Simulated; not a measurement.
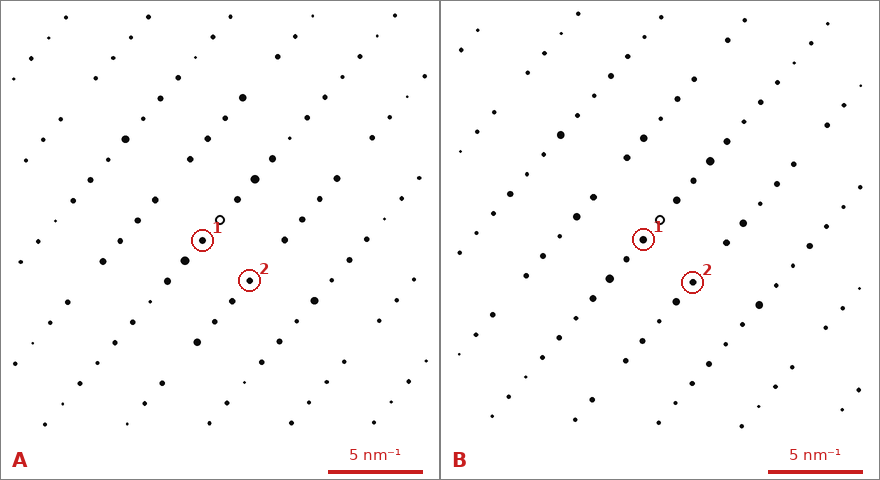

Kinematic electron diffraction patterns (300 kV, B = 0.5 Å², same scale) along [010] of the run's own cell, for the start and the end of one relaxation of TaCN with DFT, PAW plane waves, r2scan. k mesh 9×9×4. The start is a generated model structure, and the relaxation ends in the nearest stationary point of its symmetry, not necessarily the ground state. Spot 1 is 0 0 -1 and spot 2 is -1 0 -1 in both.

Start structure:

```
C Ta N
1.0
     2.87097    0.00000    0.00000
     0.00000    2.87097    0.00000
     0.00000    0.00000    7.26828
C Ta N
2 2 2
Direct
  0.00000 0.50000 0.90000
  0.50000 0.00000 0.10000
  0.00000 0.50000 0.33500
  0.50000 0.00000 0.66500
  0.00000 0.50000 0.61700
  0.50000 0.00000 0.38300
```

Which pattern belongs to the start structure, and which to the relaxed one?

B is the start: its cell gives d(1) = 7.268 Å, d(2) = 2.670 Å and an angle of 68.4°. A is the relaxed structure, with d(1) = 6.978 Å (-4.0 %), d(2) = 2.774 Å (+3.9 %) and 66.6°.

Name reflections whose intensity changes strongly on relaxation.

1 0 -5 fades out of sight; 1 0 6 comes into sight; 0 0 4 goes from 44 to 1.3 % of the strongest spot; 2 0 4 goes from 13 to 0.23 % of the strongest spot; 0 0 2 goes from 24 to 100 % of the strongest spot.

Summarise the relaxation behind the change.

The volume changed by +6.5 % to 10.63 Å³ an atom; with the mean shift removed, the atoms moved by up to 1.00 Å relative to the cell; the space group stayed P4/nmm (No. 129); the free energy fell by 880 meV an atom. Relaxed cell: a = 3.023 Å, b = 3.023 Å, c = 6.978 Å, α = 90.00°, β = 90.00°, γ = 90.00°.

The run behind this (6 atoms in its input) needed 2.7 min (wall time) on 2 threads of Arm Neoverse V2, with a peak memory of 0.54 GiB. The command was `dft run input.yaml --threads 2 --pin off --max-ram 2560MiB --backend cpu --events-out ev --progress --plain --runs-dir out`. The host was shared with other jobs. The program was a development build.
